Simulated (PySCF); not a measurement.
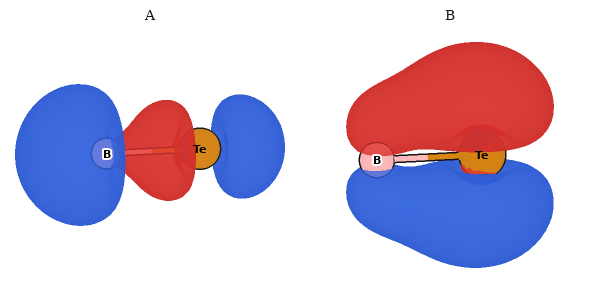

BTe (charge −1). Two frontier orbitals, each drawn at the value that holds 80 % of its norm (blue and red are the two phases), in no order; of a degenerate pair one member is drawn.

Core potentials replace the inner electrons of Te.

Method: PBE0/def2-SVPD, non-relativistic Hamiltonian with scalar-relativistic core potentials where named, at a bond length of 2.078 Å (PySCF).

Name the orbitals and rank them from lowest to highest energy.

Orbital B: π, occupied, −1.64 eV; mainly on Te (85 %).
Orbital A: σ, occupied, −0.71 eV; mainly on B (80 %).
